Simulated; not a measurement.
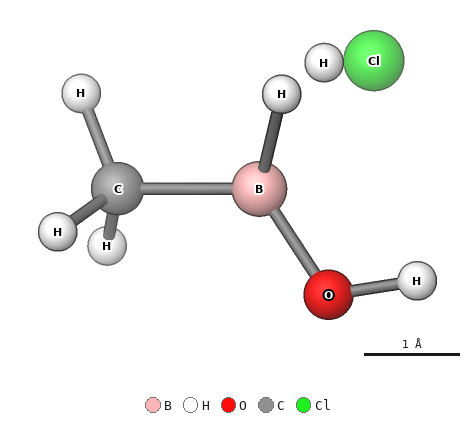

Figure 1. The structure as given in the input (ball-and-stick view, seen at a tilt). Bond lengths as drawn: B–C 1.56 Å, B–H 1.35 Å, B–O 1.35 Å, C–H 1.09 to 1.10 Å and H–O 0.97 Å.

## CH$_{6}$BClO: molecular dynamics (part 1 of 3)

CH$_{6}$BClO, computed with RKS B3LYP/6-31G*.

It belongs to a series of runs on one base structure; here: dynamics from the highest image of the converged band.

### Log
```
Engine: dft, aarch64-unknown-linux-gnu
Functional definition: B3LYP
  parameter a0 = 0.2
  parameter ax = 0.72
  parameter ac = 0.81
  exchange = (1 - a0 - ax)*slater_x + ax*b88_x + a0*exact_x
  correlation = (1 - ac)*vwn_rpa_c + ac*lyp_c
854 factors; integrals over basis functions are off by at most 6.1e-4 eV
mean field evaluation 1: about -16374.4446 eV, gradient 5.8e1 eV
mean field evaluation 2: about -16367.1087 eV, gradient 8.5e1 eV
mean field evaluation 4: about -16381.1129 eV, gradient 2.5e0 eV
mean field evaluation 8: about -16381.1373 eV, gradient 1.9e-1 eV
mean field evaluation 16: about -16381.1374 eV, gradient 1.0e-5 eV
mean field -16381.13736877 eV, -601.9956947687 hartree, gradient 1.0e-5 eV, S^2 0.000000; 0 other end points of the search recorded, 0 dependent functions left out
the calculation of the forces begins
reference -16381.13757180 eV, -601.9957022299 hartree; 21, 21 occupied and 55, 55 virtual orbitals, 854 factors
md step     0: t =     0.00 fs  T =   100.0 K  F+E_penalty+E_count = -16381.13736877 eV  E_kin = 0.103408 eV  conserved = -16381.03396077 eV  (26 SCF iters)
these checks for a lower state are left out or cut short: starts, cluster_reference, orbital_swaps, neighbouring_geometries, increment
854 factors; integrals over basis functions are off by at most 6.1e-4 eV
mean field -16381.13460169 eV, -601.9955930802 hartree, gradient 2.4e-5 eV, S^2 0.000000; 0 other end points of the search recorded, 0 dependent functions left out
the calculation of the forces begins
reference -16381.13480481 eV, -601.9956005446 hartree; 21, 21 occupied and 55, 55 virtual orbitals, 854 factors
md step     1: t =     0.50 fs  T =    97.4 K  F+E_penalty+E_count = -16381.13460169 eV  E_kin = 0.100693 eV  conserved = -16381.03390862 eV  (23 SCF iters)
[... from here on the SCF iterations and repeated set-up lines of each step are left out, up to the last step ...]
md step     2: t =     1.00 fs  T =    90.2 K  F+E_penalty+E_count = -16381.12705662 eV  E_kin = 0.093268 eV  conserved = -16381.03378825 eV  (23 SCF iters)
md step     3: t =     1.50 fs  T =    80.2 K  F+E_penalty+E_count = -16381.11659846 eV  E_kin = 0.082959 eV  conserved = -16381.03363924 eV  (23 SCF iters)
md step     4: t =     2.00 fs  T =    69.7 K  F+E_penalty+E_count = -16381.10556115 eV  E_kin = 0.072057 eV  conserved = -16381.03350372 eV  (23 SCF iters)
md step     5: t =     2.50 fs  T =    60.6 K  F+E_penalty+E_count = -16381.09608176 eV  E_kin = 0.062666 eV  conserved = -16381.03341528 eV  (23 SCF iters)
md step     6: t =     3.00 fs  T =    54.3 K  F+E_penalty+E_count = -16381.08956300 eV  E_kin = 0.056171 eV  conserved = -16381.03339194 eV  (23 SCF iters)
md step     7: t =     3.50 fs  T =    51.2 K  F+E_penalty+E_count = -16381.08638170 eV  E_kin = 0.052948 eV  conserved = -16381.03343360 eV  (23 SCF iters)
md step     8: t =     4.00 fs  T =    50.6 K  F+E_penalty+E_count = -16381.08588986 eV  E_kin = 0.052367 eV  conserved = -16381.03352288 eV  (23 SCF iters)
md step     9: t =     4.50 fs  T =    51.3 K  F+E_penalty+E_count = -16381.08669147 eV  E_kin = 0.053062 eV  conserved = -16381.03362993 eV  (23 SCF iters)
md step    10: t =     5.00 fs  T =    51.6 K  F+E_penalty+E_count = -16381.08712102 eV  E_kin = 0.053402 eV  conserved = -16381.03371899 eV  (23 SCF iters)
md step    11: t =     5.50 fs  T =    50.3 K  F+E_penalty+E_count = -16381.08581052 eV  E_kin = 0.052053 eV  conserved = -16381.03375752 eV  (24 SCF iters)
md step    12: t =     6.00 fs  T =    46.9 K  F+E_penalty+E_count = -16381.08219820 eV  E_kin = 0.048472 eV  conserved = -16381.03372657 eV  (23 SCF iters)
md step    13: t =     6.50 fs  T =    41.8 K  F+E_penalty+E_count = -16381.07681421 eV  E_kin = 0.043184 eV  conserved = -16381.03363027 eV  (23 SCF iters)
md step    14: t =     7.00 fs  T =    36.5 K  F+E_penalty+E_count = -16381.07119844 eV  E_kin = 0.037698 eV  conserved = -16381.03350008 eV  (23 SCF iters)
md step    15: t =     7.50 fs  T =    32.9 K  F+E_penalty+E_count = -16381.06739886 eV  E_kin = 0.034012 eV  conserved = -16381.03338696 eV  (23 SCF iters)
md step    16: t =     8.00 fs  T =    32.7 K  F+E_penalty+E_count = -16381.06717893 eV  E_kin = 0.033838 eV  conserved = -16381.03334110 eV  (22 SCF iters)
md step    17: t =     8.50 fs  T =    36.6 K  F+E_penalty+E_count = -16381.07124839 eV  E_kin = 0.037861 eV  conserved = -16381.03338730 eV  (22 SCF iters)
md step    18: t =     9.00 fs  T =    43.9 K  F+E_penalty+E_count = -16381.07888836 eV  E_kin = 0.045378 eV  conserved = -16381.03351067 eV  (23 SCF iters)
md step    19: t =     9.50 fs  T =    52.7 K  F+E_penalty+E_count = -16381.08817858 eV  E_kin = 0.054515 eV  conserved = -16381.03366380 eV  (23 SCF iters)
md step    20: t =    10.00 fs  T =    60.9 K  F+E_penalty+E_count = -16381.09672341 eV  E_kin = 0.062934 eV  conserved = -16381.03378971 eV  (23 SCF iters)
md step    21: t =    10.50 fs  T =    66.4 K  F+E_penalty+E_count = -16381.10252929 eV  E_kin = 0.068682 eV  conserved = -16381.03384719 eV  (23 SCF iters)
md step    22: t =    11.00 fs  T =    68.5 K  F+E_penalty+E_count = -16381.10465272 eV  E_kin = 0.070828 eV  conserved = -16381.03382430 eV  (27 SCF iters)
md step    23: t =    11.50 fs  T =    67.4 K  F+E_penalty+E_count = -16381.10340432 eV  E_kin = 0.069667 eV  conserved = -16381.03373736 eV  (24 SCF iters)
md step    24: t =    12.00 fs  T =    64.3 K  F+E_penalty+E_count = -16381.10011199 eV  E_kin = 0.066492 eV  conserved = -16381.03361974 eV  (23 SCF iters)
md step    25: t =    12.50 fs  T =    61.0 K  F+E_penalty+E_count = -16381.09660166 eV  E_kin = 0.063092 eV  conserved = -16381.03350985 eV  (23 SCF iters)
md step    26: t =    13.00 fs  T =    59.1 K  F+E_penalty+E_count = -16381.09459596 eV  E_kin = 0.061157 eV  conserved = -16381.03343938 eV  (24 SCF iters)
md step    27: t =    13.50 fs  T =    59.7 K  F+E_penalty+E_count = -16381.09521012 eV  E_kin = 0.061784 eV  conserved = -16381.03342588 eV  (24 SCF iters)
md step    28: t =    14.00 fs  T =    63.0 K  F+E_penalty+E_count = -16381.09866181 eV  E_kin = 0.065190 eV  conserved = -16381.03347169 eV  (24 SCF iters)
md step    29: t =    14.50 fs  T =    68.3 K  F+E_penalty+E_count = -16381.10423615 eV  E_kin = 0.070673 eV  conserved = -16381.03356284 eV  (24 SCF iters)
md step    30: t =    15.00 fs  T =    74.3 K  F+E_penalty+E_count = -16381.11050304 eV  E_kin = 0.076830 eV  conserved = -16381.03367346 eV  (24 SCF iters)
md step    31: t =    15.50 fs  T =    79.3 K  F+E_penalty+E_count = -16381.11573151 eV  E_kin = 0.081961 eV  conserved = -16381.03377007 eV  (26 SCF iters)
md step    32: t =    16.00 fs  T =    81.8 K  F+E_penalty+E_count = -16381.11842449 eV  E_kin = 0.084606 eV  conserved = -16381.03381818 eV  (27 SCF iters)
md step    33: t =    16.50 fs  T =    81.3 K  F+E_penalty+E_count = -16381.11786225 eV  E_kin = 0.084070 eV  conserved = -16381.03379180 eV  (26 SCF iters)
md step    34: t =    17.00 fs  T =    78.2 K  F+E_penalty+E_count = -16381.11450240 eV  E_kin = 0.080818 eV  conserved = -16381.03368454 eV  (26 SCF iters)
md step    35: t =    17.50 fs  T =    74.0 K  F+E_penalty+E_count = -16381.11006278 eV  E_kin = 0.076544 eV  conserved = -16381.03351857 eV  (26 SCF iters)
md step    36: t =    18.00 fs  T =    71.4 K  F+E_penalty+E_count = -16381.10716021 eV  E_kin = 0.073817 eV  conserved = -16381.03334323 eV  (26 SCF iters)
md step    37: t =    18.50 fs  T =    72.8 K  F+E_penalty+E_count = -16381.10853769 eV  E_kin = 0.075319 eV  conserved = -16381.03321903 eV  (26 SCF iters)
md step    38: t =    19.00 fs  T =    80.2 K  F+E_penalty+E_count = -16381.11613436 eV  E_kin = 0.082944 eV  conserved = -16381.03319071 eV  (26 SCF iters)
md step    39: t =    19.50 fs  T =    93.9 K  F+E_penalty+E_count = -16381.13040373 eV  E_kin = 0.097138 eV  conserved = -16381.03326549 eV  (25 SCF iters)
md step    40: t =    20.00 fs  T =   113.0 K  F+E_penalty+E_count = -16381.15020946 eV  E_kin = 0.116800 eV  conserved = -16381.03340957 eV  (25 SCF iters)
md step    41: t =    20.50 fs  T =   135.2 K  F+E_penalty+E_count = -16381.17334369 eV  E_kin = 0.139776 eV  conserved = -16381.03356729 eV  (25 SCF iters)
md step    42: t =    21.00 fs  T =   158.3 K  F+E_penalty+E_count = -16381.19738912 eV  E_kin = 0.163700 eV  conserved = -16381.03368883 eV  (25 SCF iters)
md step    43: t =    21.50 fs  T =   180.6 K  F+E_penalty+E_count = -16381.22050669 eV  E_kin = 0.186755 eV  conserved = -16381.03375121 eV  (26 SCF iters)
md step    44: t =    22.00 fs  T =   201.2 K  F+E_penalty+E_count = -16381.24182429 eV  E_kin = 0.208060 eV  conserved = -16381.03376445 eV  (27 SCF iters)
md step    45: t =    22.50 fs  T =   220.1 K  F+E_penalty+E_count = -16381.26132197 eV  E_kin = 0.227559 eV  conserved = -16381.03376288 eV  (25 SCF iters)
md step    46: t =    23.00 fs  T =   237.4 K  F+E_penalty+E_count = -16381.27932658 eV  E_kin = 0.245536 eV  conserved = -16381.03379101 eV  (25 SCF iters)
md step    47: t =    23.50 fs  T =   253.3 K  F+E_penalty+E_count = -16381.29585413 eV  E_kin = 0.261972 eV  conserved = -16381.03388244 eV  (25 SCF iters)
md step    48: t =    24.00 fs  T =   267.0 K  F+E_penalty+E_count = -16381.31011021 eV  E_kin = 0.276070 eV  conserved = -16381.03404038 eV  (25 SCF iters)
md step    49: t =    24.50 fs  T =   276.8 K  F+E_penalty+E_count = -16381.32044832 eV  E_kin = 0.286225 eV  conserved = -16381.03422297 eV  (25 SCF iters)
md step    50: t =    25.00 fs  T =   281.1 K  F+E_penalty+E_count = -16381.32499380 eV  E_kin = 0.290651 eV  conserved = -16381.03434284 eV  (25 SCF iters)
md step    51: t =    25.50 fs  T =   279.1 K  F+E_penalty+E_count = -16381.32290424 eV  E_kin = 0.288607 eV  conserved = -16381.03429769 eV  (25 SCF iters)
md step    52: t =    26.00 fs  T =   272.5 K  F+E_penalty+E_count = -16381.31581058 eV  E_kin = 0.281781 eV  conserved = -16381.03402956 eV  (25 SCF iters)
md step    53: t =    26.50 fs  T =   265.9 K  F+E_penalty+E_count = -16381.30854700 eV  E_kin = 0.274955 eV  conserved = -16381.03359219 eV  (25 SCF iters)
md step    54: t =    27.00 fs  T =   266.0 K  F+E_penalty+E_count = -16381.30822494 eV  E_kin = 0.275059 eV  conserved = -16381.03316634 eV  (25 SCF iters)
md step    55: t =    27.50 fs  T =   279.0 K  F+E_penalty+E_count = -16381.32151339 eV  E_kin = 0.288541 eV  conserved = -16381.03297245 eV  (25 SCF iters)
md step    56: t =    28.00 fs  T =   307.8 K  F+E_penalty+E_count = -16381.35142028 eV  E_kin = 0.318296 eV  conserved = -16381.03312470 eV  (26 SCF iters)
md step    57: t =    28.50 fs  T =   350.2 K  F+E_penalty+E_count = -16381.39563893 eV  E_kin = 0.362085 eV  conserved = -16381.03355434 eV  (25 SCF iters)
md step    58: t =    29.00 fs  T =   399.8 K  F+E_penalty+E_count = -16381.44754131 eV  E_kin = 0.413469 eV  conserved = -16381.03407271 eV  (25 SCF iters)
md step    59: t =    29.50 fs  T =   449.1 K  F+E_penalty+E_count = -16381.49894659 eV  E_kin = 0.464443 eV  conserved = -16381.03450356 eV  (25 SCF iters)
md step    60: t =    30.00 fs  T =   491.3 K  F+E_penalty+E_count = -16381.54280552 eV  E_kin = 0.508045 eV  conserved = -16381.03476079 eV  (25 SCF iters)
md step    61: t =    30.50 fs  T =   522.0 K  F+E_penalty+E_count = -16381.57462823 eV  E_kin = 0.539789 eV  conserved = -16381.03483904 eV  (25 SCF iters)
md step    62: t =    31.00 fs  T =   539.6 K  F+E_penalty+E_count = -16381.59270901 eV  E_kin = 0.557942 eV  conserved = -16381.03476737 eV  (25 SCF iters)
md step    63: t =    31.50 fs  T =   544.6 K  F+E_penalty+E_count = -16381.59777826 eV  E_kin = 0.563201 eV  conserved = -16381.03457706 eV  (25 SCF iters)
md step    64: t =    32.00 fs  T =   539.9 K  F+E_penalty+E_count = -16381.59255003 eV  E_kin = 0.558252 eV  conserved = -16381.03429774 eV  (25 SCF iters)
md step    65: t =    32.50 fs  T =   529.3 K  F+E_penalty+E_count = -16381.58126094 eV  E_kin = 0.547299 eV  conserved = -16381.03396189 eV  (26 SCF iters)
md step    66: t =    33.00 fs  T =   517.9 K  F+E_penalty+E_count = -16381.56912653 eV  E_kin = 0.535515 eV  conserved = -16381.03361146 eV  (26 SCF iters)
md step    67: t =    33.50 fs  T =   510.9 K  F+E_penalty+E_count = -16381.56164590 eV  E_kin = 0.528349 eV  conserved = -16381.03329716 eV  (25 SCF iters)
md step    68: t =    34.00 fs  T =   513.2 K  F+E_penalty+E_count = -16381.56377836 eV  E_kin = 0.530706 eV  conserved = -16381.03307203 eV  (25 SCF iters)
md step    69: t =    34.50 fs  T =   528.1 K  F+E_penalty+E_count = -16381.57908298 eV  E_kin = 0.546097 eV  conserved = -16381.03298622 eV  (25 SCF iters)
md step    70: t =    35.00 fs  T =   556.9 K  F+E_penalty+E_count = -16381.60892565 eV  E_kin = 0.575846 eV  conserved = -16381.03307942 eV  (25 SCF iters)
md step    71: t =    35.50 fs  T =   598.1 K  F+E_penalty+E_count = -16381.65187342 eV  E_kin = 0.618501 eV  conserved = -16381.03337274 eV  (24 SCF iters)
md step    72: t =    36.00 fs  T =   647.5 K  F+E_penalty+E_count = -16381.70341700 eV  E_kin = 0.669562 eV  conserved = -16381.03385487 eV  (25 SCF iters)
md step    73: t =    36.50 fs  T =   698.0 K  F+E_penalty+E_count = -16381.75623168 eV  E_kin = 0.721768 eV  conserved = -16381.03446346 eV  (25 SCF iters)
md step    74: t =    37.00 fs  T =   740.9 K  F+E_penalty+E_count = -16381.80124919 eV  E_kin = 0.766184 eV  conserved = -16381.03506481 eV  (28 SCF iters)
md step    75: t =    37.50 fs  T =   768.2 K  F+E_penalty+E_count = -16381.82979007 eV  E_kin = 0.794333 eV  conserved = -16381.03545661 eV  (28 SCF iters)
md step    76: t =    38.00 fs  T =   774.8 K  F+E_penalty+E_count = -16381.83666491 eV  E_kin = 0.801245 eV  conserved = -16381.03541978 eV  (28 SCF iters)
md step    77: t =    38.50 fs  T =   762.5 K  F+E_penalty+E_count = -16381.82335883 eV  E_kin = 0.788511 eV  conserved = -16381.03484779 eV  (28 SCF iters)
md step    78: t =    39.00 fs  T =   740.2 K  F+E_penalty+E_count = -16381.79935742 eV  E_kin = 0.765459 eV  conserved = -16381.03389813 eV  (28 SCF iters)
md step    79: t =    39.50 fs  T =   721.9 K  F+E_penalty+E_count = -16381.77952134 eV  E_kin = 0.746512 eV  conserved = -16381.03300891 eV  (28 SCF iters)
md step    80: t =    40.00 fs  T =   720.3 K  F+E_penalty+E_count = -16381.77749075 eV  E_kin = 0.744835 eV  conserved = -16381.03265590 eV  (28 SCF iters)
md step    81: t =    40.50 fs  T =   740.5 K  F+E_penalty+E_count = -16381.79870951 eV  E_kin = 0.765707 eV  conserved = -16381.03300260 eV  (28 SCF iters)
md step    82: t =    41.00 fs  T =   777.7 K  F+E_penalty+E_count = -16381.83801702 eV  E_kin = 0.804226 eV  conserved = -16381.03379100 eV  (28 SCF iters)
md step    83: t =    41.50 fs  T =   820.8 K  F+E_penalty+E_count = -16381.88333635 eV  E_kin = 0.848750 eV  conserved = -16381.03458620 eV  (28 SCF iters)
md step    84: t =    42.00 fs  T =   857.8 K  F+E_penalty+E_count = -16381.92210301 eV  E_kin = 0.887020 eV  conserved = -16381.03508318 eV  (28 SCF iters)
md step    85: t =    42.50 fs  T =   880.8 K  F+E_penalty+E_count = -16381.94601627 eV  E_kin = 0.910806 eV  conserved = -16381.03521051 eV  (28 SCF iters)
md step    86: t =    43.00 fs  T =   887.1 K  F+E_penalty+E_count = -16381.95242604 eV  E_kin = 0.917380 eV  conserved = -16381.03504566 eV  (27 SCF iters)
md step    87: t =    43.50 fs  T =   878.7 K  F+E_penalty+E_count = -16381.94337702 eV  E_kin = 0.908673 eV  conserved = -16381.03470425 eV  (28 SCF iters)
md step    88: t =    44.00 fs  T =   860.3 K  F+E_penalty+E_count = -16381.92389958 eV  E_kin = 0.889614 eV  conserved = -16381.03428548 eV  (27 SCF iters)
md step    89: t =    44.50 fs  T =   838.0 K  F+E_penalty+E_count = -16381.90041870 eV  E_kin = 0.866550 eV  conserved = -16381.03386871 eV  (27 SCF iters)
md step    90: t =    45.00 fs  T =   818.0 K  F+E_penalty+E_count = -16381.87944274 eV  E_kin = 0.845925 eV  conserved = -16381.03351778 eV  (27 SCF iters)
md step    91: t =    45.50 fs  T =   805.7 K  F+E_penalty+E_count = -16381.86648161 eV  E_kin = 0.833196 eV  conserved = -16381.03328536 eV  (27 SCF iters)
md step    92: t =    46.00 fs  T =   804.5 K  F+E_penalty+E_count = -16381.86516877 eV  E_kin = 0.831960 eV  conserved = -16381.03320889 eV  (27 SCF iters)
md step    93: t =    46.50 fs  T =   815.5 K  F+E_penalty+E_count = -16381.87664581 eV  E_kin = 0.843339 eV  conserved = -16381.03330728 eV  (27 SCF iters)
md step    94: t =    47.00 fs  T =   837.2 K  F+E_penalty+E_count = -16381.89927357 eV  E_kin = 0.865697 eV  conserved = -16381.03357682 eV  (27 SCF iters)
md step    95: t =    47.50 fs  T =   865.3 K  F+E_penalty+E_count = -16381.92872761 eV  E_kin = 0.894740 eV  conserved = -16381.03398740 eV  (27 SCF iters)
md step    96: t =    48.00 fs  T =   893.6 K  F+E_penalty+E_count = -16381.95854527 eV  E_kin = 0.924071 eV  conserved = -16381.03447379 eV  (27 SCF iters)
```

A run of the B3LYP/6-31G* dynamics calculation behind this (10 atoms in its input) took 10 min of wall time on one thread of Arm Neoverse V2, with a peak memory of 0.17 GiB. The command was `dft run input.yaml --threads 1 --pin off --max-ram 2048MiB --backend cpu --events-out ev --progress --plain --runs-dir out`. The host was shared with other jobs. The program was a development build.
